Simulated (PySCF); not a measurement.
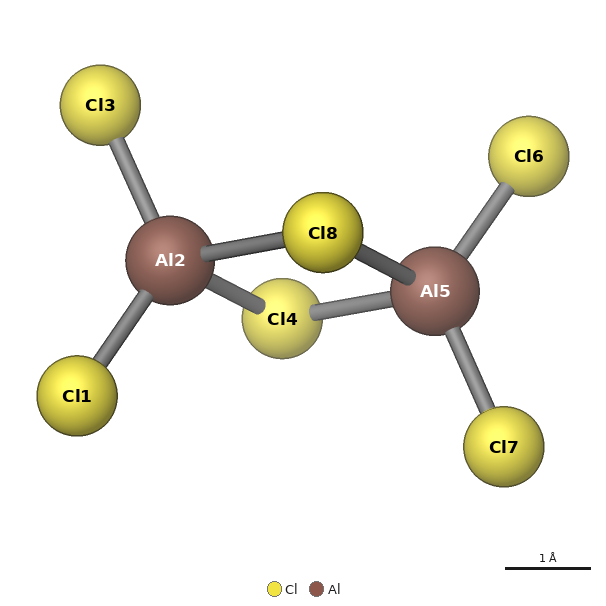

Orthographic view. Atoms fade into the background with distance from the viewer. The computed structure is the end point of a PBE0-D3(BJ)/def2-SVP optimisation. No frequency run is at hand to confirm it as a minimum.

Give the geometry as a Z-matrix, atoms in numerical order, with these reference atoms: 2 to 1; 3 to 2, 1; 4 to 2, 3, 1; 5 to 4, 2, 3; 6 to 5, 4, 2; 7 to 5, 6, 4; 8 to 5, 7, 4.

```
Cl 
Al   1   2.082
Cl   2   2.081   1   123.6
Cl   2   2.276   3   109.4   1   131.3
Al   4   2.279   2    89.1   3   110.5
Cl   5   2.082   4   109.6   2  -111.5
Cl   5   2.081   6   123.6   4   130.5
Cl   5   2.276   7   109.3   4    97.9
```

Time and hardware: the PBE0-D3(BJ)/def2-SVP geometry optimisation behind this (8 atoms in its input) needed 1.7 min on one thread (processor not recorded).
